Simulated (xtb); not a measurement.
**C2HCl2FSi: energy and gradient calculation**

- system: C2HCl2FSi, multiplicity 3
- method: GFN1-xTB, ddCOSMO solvent acetonitrile (xtb 6.7.1)

The geometry comes from this level: PBE0-D4/def2-TZVP.

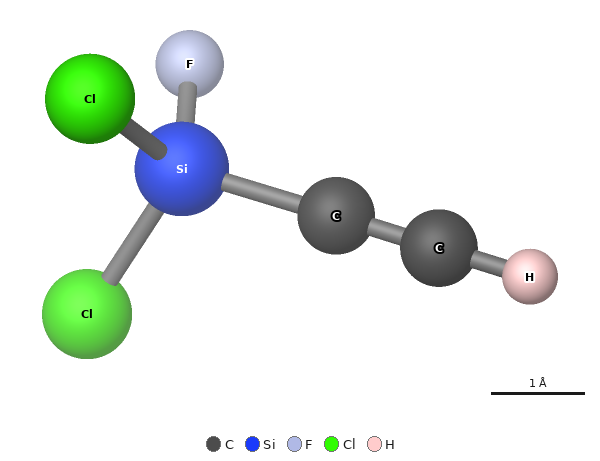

**Figure 1.** The input geometry (ball-and-stick view, seen at a tilt).

The input (mol.xyz)
```
7

C      1.58280    -0.42830     1.17540
C      0.63240    -0.21660     0.46670
Si    -0.78130     0.12340    -0.59050
F     -1.50670    -1.23140    -0.94920
Cl    -0.18300     0.99010    -2.31400
Cl    -2.10730     1.31170     0.36280
H      2.42430    -0.61690     1.80300
```

Machine: 1 thread of Intel Xeon @ 2.90GHz (Ice Lake), 16 GiB of memory available, shared host.

Launch command:
```bash
xtb mol.xyz --etemp 1000 --gfn 1 --grad -u 2 --cosmo acetonitrile > run.log 2> xtb.err
```

Output
```
* xtb version 6.7.1
   ID    Z sym.   atoms
    1    6 C      1, 2
    2   14 Si     3
    3    9 F      4
    4   17 Cl     5, 6
    5    1 H      7

           -------------------------------------------------
          |                Calculation Setup                |
           -------------------------------------------------

          program call               : xtb mol.xyz --etemp 1000 --gfn 1 --grad -u 2 --cosmo acetonitrile
          coordinate file            : mol.xyz
          omp threads                :                     1

           -------------------------------------------------
          |                 G F N 1 - x T B                 |
           -------------------------------------------------

      * Hamiltonian:
        H0-scaling (s, p, d)           1.850000    2.250000    2.000000
        zeta-weighting                 0.000000
      * Dispersion:
        s8                             2.400000
        a1                             0.630000
        a2                             5.000000
        s9                             0.000000
      * Repulsion:
        kExp                           1.500000
        rExp                           1.000000
      * Coulomb:
        alpha                          2.000000
        third order                    atomic
        anisotropic                    false
      * Halogen bond correction:
        rad-scale                      1.300000
        damping                        0.440000

      * Solvation model:               COSMO
        Solvent                        acetonitrile
        Parameter file                 internal GFN1-xTB/ALPB+COSMO
        Dielectric constant                3.7500E+01
        Reference state                gsolv [1 M gas/solution]
        Free energy shift                  0.0000E+00 Eh       0.0000E+00 kcal/mol
        Temperature                        2.9815E+02 K
        Density                            7.8600E-01 kg/L
        Solvent mass                       4.1050E+01 g/mol
        vdW Radii scaling                  1.0000E+00
        Surface tension                    1.0000E-05 Eh       1.5569E+01 dyn/cm
        Grid points                               230 per atom

          ...................................................
          :                      SETUP                      :
          :.................................................:
          :  # basis functions                  44          :
          :  # atomic orbitals                  41          :
          :  # shells                           17          :
          :  # electrons                        34          :
          :  # halogen bonds                     0          :
          :  max. iterations                   250          :
          :  Hamiltonian                  GFN1-xTB          :
          :  restarted?                      false          :
          :  GBSA solvation                   true          :
          :  PC potential                    false          :
          :  electronic temp.         1000.0000000     K    :
          :  accuracy                    1.0000000          :
          :  -> integral cutoff          0.2500000E+02      :
          :  -> integral neglect         0.1000000E-07      :
          :  -> SCF convergence          0.1000000E-05 Eh   :
          :  -> wf. convergence          0.2000000E-04 e    :
          :  Broyden damping             0.4000000          :
          :  net charge                          0          :
          :  unpaired electrons                  2          :
          ...................................................

 iter      E             dE          RMSdq      gap      omega  full diag
   1    -20.3823098 -0.203823E+02  0.938E+00    0.04       0.0  T
   2    -20.3979271 -0.156173E-01  0.579E+00    0.02       1.0  T
   3    -20.3631848  0.347423E-01  0.205E+00    0.02       1.0  T
   4    -20.4080579 -0.448731E-01  0.594E-01    0.02       1.0  T
   5    -20.4097670 -0.170909E-02  0.252E-01    0.02       1.0  T
   6    -20.4098486 -0.816442E-04  0.136E-01    0.02       1.0  T
   7    -20.4098368  0.118719E-04  0.713E-02    0.02       1.0  T
   8    -20.4098981 -0.613478E-04  0.316E-02    0.02       1.2  T
   9    -20.4099045 -0.643230E-05  0.413E-03    0.02       9.2  T
  10    -20.4099074 -0.284998E-05  0.279E-03    0.02      13.5  T
  11    -20.4099064  0.101688E-05  0.153E-04    0.02     246.9  T
  12    -20.4099065 -0.110388E-06  0.181E-04    0.02     208.7  T
  13    -20.4099065  0.211884E-07  0.722E-06    0.02    5236.3  T

   *** convergence criteria satisfied after 13 iterations ***

         #    Occupation            Energy/Eh            Energy/eV
      -------------------------------------------------------------
         1        2.0000           -0.9161694             -24.9302
       ...           ...                  ...                  ...
        12        1.9996           -0.4796288             -13.0514
        13        1.9982           -0.4750260             -12.9261
        14        1.9839           -0.4679913             -12.7347
        15        1.9352           -0.4634236             -12.6104
        16        1.6298           -0.4566498             -12.4261
        17        1.4533           -0.4543738             -12.3641
        18        0.5342           -0.2322332              -6.3194 (HOMO)
        19        0.4658           -0.2313644              -6.2957 (LUMO)
        20                         -0.1308544              -3.5607
        21                         -0.0962756              -2.6198
        22                         -0.0910880              -2.4786
        23                         -0.0903264              -2.4579
       ...                                ...                  ...
        41                          1.4028712              38.1741
      -------------------------------------------------------------
                  HL-Gap            0.0008688 Eh            0.0236 eV
             Fermi-level           -0.3433831 Eh           -9.3439 eV

 transition dipole moment (au) for excitation:          17          18
     X       Y       Z
   0.0595  -0.0098  -0.0857  total (au/Debye):    0.105   0.266
 dE (eV)             :    6.045
 oscillator strength :  0.22992E-02

 SCC (total)                   0 d,  0 h,  0 min,  0.060 sec
 SCC setup                      ...        0 min,  0.000 sec (  0.615%)
 Dispersion                     ...        0 min,  0.000 sec (  0.048%)
 classical contributions        ...        0 min,  0.000 sec (  0.029%)
 integral evaluation            ...        0 min,  0.003 sec (  4.332%)
 iterations                     ...        0 min,  0.046 sec ( 76.331%)
 molecular gradient             ...        0 min,  0.006 sec ( 10.113%)
 printout                       ...        0 min,  0.005 sec (  8.516%)

         :::::::::::::::::::::::::::::::::::::::::::::::::::::
         ::                     SUMMARY                     ::
         :::::::::::::::::::::::::::::::::::::::::::::::::::::
         :: total energy             -20.223921831473 Eh    ::
         :: total w/o Gsasa/hb       -20.206416789594 Eh    ::
         :: gradient norm              0.313789970384 Eh/a0 ::
         :: HOMO-LUMO gap              0.023640760355 eV    ::
         ::.................................................::
         :: SCC energy               -20.409906469651 Eh    ::
         :: -> electrostatic           0.017639115664 Eh    ::
         :: -> Gsolv                  -0.019699508981 Eh    ::
         ::    -> Gelec               -0.002194467102 Eh    ::
         ::    -> Gsasa               -0.017505041879 Eh    ::
         ::    -> Ghb                  0.000000000000 Eh    ::
         ::    -> Gshift               0.000000000000 Eh    ::
         :: repulsion energy           0.189281190200 Eh    ::
         :: dispersion energy         -0.003296552023 Eh    ::
         :: halogen bond corr.         0.000000000000 Eh    ::
         :: add. restraining           0.000000000000 Eh    ::
         :: total charge              -0.000000000000 e     ::
         :::::::::::::::::::::::::::::::::::::::::::::::::::::

           -------------------------------------------------
          |                Property Printout                |
           -------------------------------------------------

    * Orbital Energies and Occupations

         #    Occupation            Energy/Eh            Energy/eV
      -------------------------------------------------------------
         1        2.0000           -0.9161694             -24.9302
       ...           ...                  ...                  ...
         6        2.0000           -0.5603224             -15.2471
         7        2.0000           -0.5462314             -14.8637
         8        2.0000           -0.5442462             -14.8097
         9        2.0000           -0.5297252             -14.4146
        10        2.0000           -0.4967827             -13.5181
        11        2.0000           -0.4934806             -13.4283
        12        1.9996           -0.4796288             -13.0514
        13        1.9982           -0.4750260             -12.9261
        14        1.9839           -0.4679913             -12.7347
        15        1.9352           -0.4634236             -12.6104
        16        1.6298           -0.4566498             -12.4261
        17        1.4533           -0.4543738             -12.3641
        18        0.5342           -0.2322332              -6.3194 (HOMO)
        19        0.4658           -0.2313644              -6.2957 (LUMO)
        20                         -0.1308544              -3.5607
        21                         -0.0962756              -2.6198
        22                         -0.0910880              -2.4786
        23                         -0.0903264              -2.4579
        24                         -0.0810296              -2.2049
        25                         -0.0492218              -1.3394
        26                         -0.0474022              -1.2899
        27                         -0.0466584              -1.2696
        28                         -0.0464393              -1.2637
        29                         -0.0450941              -1.2271
       ...                                ...                  ...
        41                          1.4028712              38.1741
      -------------------------------------------------------------
                  HL-Gap            0.0008688 Eh            0.0236 eV
             Fermi-level           -0.3433831 Eh           -9.3439 eV

  Mulliken/CM5 charges         n(s)   n(p)   n(d)
     1C    -0.07069 -0.11908   1.111  2.959  0.000
     2C    -0.04084  0.00036   1.150  2.890  0.000
     3Si    0.39774  0.23498   0.966  1.422  1.214
     4F    -0.26548 -0.24345   1.765  5.501  0.000
     5Cl   -0.04113  0.00616   1.894  5.152 -0.005
     6Cl   -0.04061  0.00669   1.894  5.151 -0.005
     7H     0.06101  0.11435   0.939  0.000  0.000

Wiberg/Mayer (AO) data.
largest (>0.10) Wiberg bond orders for each atom

 ---------------------------------------------------------------------------
     #   Z sym  total        # sym  WBO       # sym  WBO       # sym  WBO
 ---------------------------------------------------------------------------
     1   6 C    2.771 --     2 C    1.713     7 H    0.978
     2   6 C    3.057 --     1 C    1.713     3 Si   1.207
     3  14 Si   4.986 --     6 Cl   1.269     5 Cl   1.268     2 C    1.207
                             4 F    1.183
     4   9 F    1.251 --     3 Si   1.183
     5  17 Cl   1.389 --     3 Si   1.268
     6  17 Cl   1.390 --     3 Si   1.269
     7   1 H    0.992 --     1 C    0.978
 ---------------------------------------------------------------------------

Topologies differ in total number of bonds
Writing topology from bond orders to xtbtopo.mol

 dipole moment from electron density (au)
     X       Y       Z
   0.3090   0.2786   0.1906  total (Debye):    1.163

           -------------------------------------------------
          | TOTAL ENERGY              -20.223921831473 Eh   |
          | GRADIENT NORM               0.313789970384 Eh/α |
          | HOMO-LUMO GAP               0.023640760355 eV   |
           -------------------------------------------------

------------------------------------------------------------------------
------------------------------------------------------------------------
 total:
 *  cpu-time:     0 d,  0 h,  0 min,  0.067 sec
 * ratio c/w:     1.000 speedup
 SCF:
 *  cpu-time:     0 d,  0 h,  0 min,  0.060 sec
 * ratio c/w:     1.000 speedup
```

Standard error
```
normal termination of xtb
```

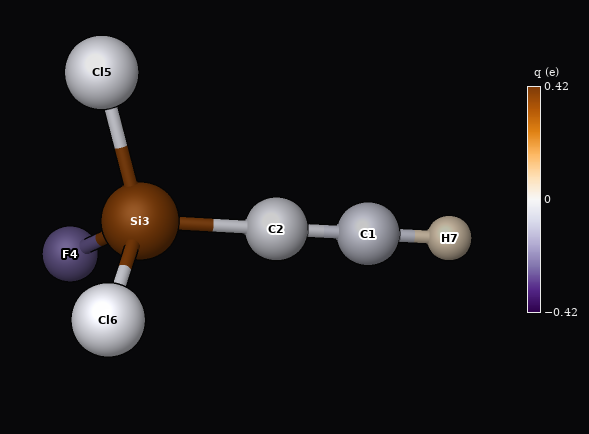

**Figure 2.** Mulliken charges, as the colour of each atom (ball-and-stick view, seen at a tilt; atoms are numbered from 1 in the order of the input). By element: C −0.07 to −0.04, Si +0.40, F −0.27, Cl −0.04 and H +0.06 e.

Summary

| quantity | value |
| --- | --- |
| outcome | converged |
| electrons treated | 34 |
| total energy | −20.223922 hartree |
| dispersion energy | −0.003297 hartree |
| solvation energy | −0.019700 hartree |
| basis functions | 44 |
| largest force | 11.365 eV/Å |
| dipole moment | 1.16 D |
| peak memory | 0.07 GiB |

Notes

Settings chosen away from the usual ones: method = gfn1-xtb; task = gradient; x = {"etemp": 1000}; partner = multiplicity 3; sm = ddCOSMO; solvent = acetonitrile.
